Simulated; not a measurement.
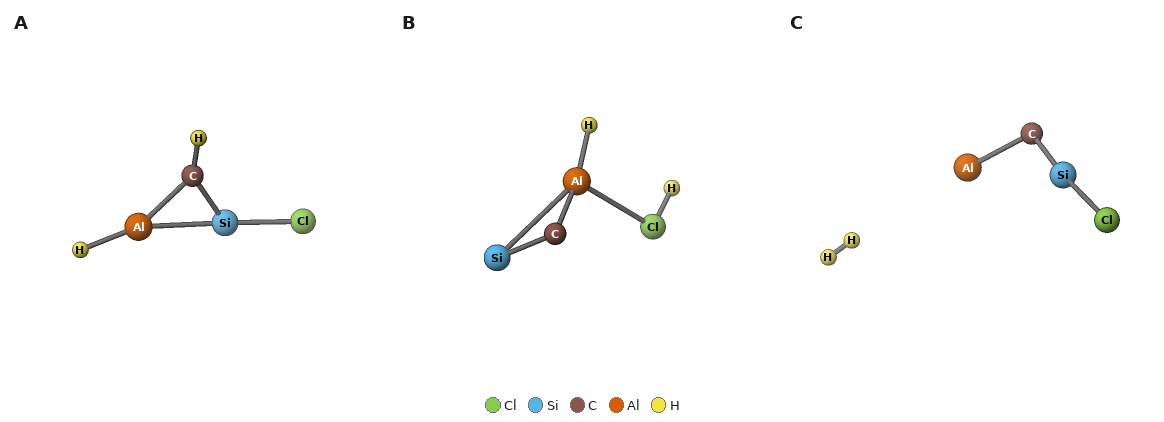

3 stationary structures of one formula. Geometries: PBE0-D4/def2-TZVP. Electronic energies: B3LYP-D4/def2-TZVPP, without zero-point energy. No frequency run is at hand to confirm each as a minimum.

Which is lowest in energy, and by how much?

A is lowest (Cs); B lies 233.3 kJ/mol above it (C1), C lies 277.5 kJ/mol above it (Cs).

Cost: 3 timed runs behind this (B3LYP-D4/def2-TZVPP; inputs of 6 atoms) needed 2.4 to 4 s of wall time each, on 2 threads of Intel Xeon Platinum 8375C. The hosts were shared, and the program was a development build.
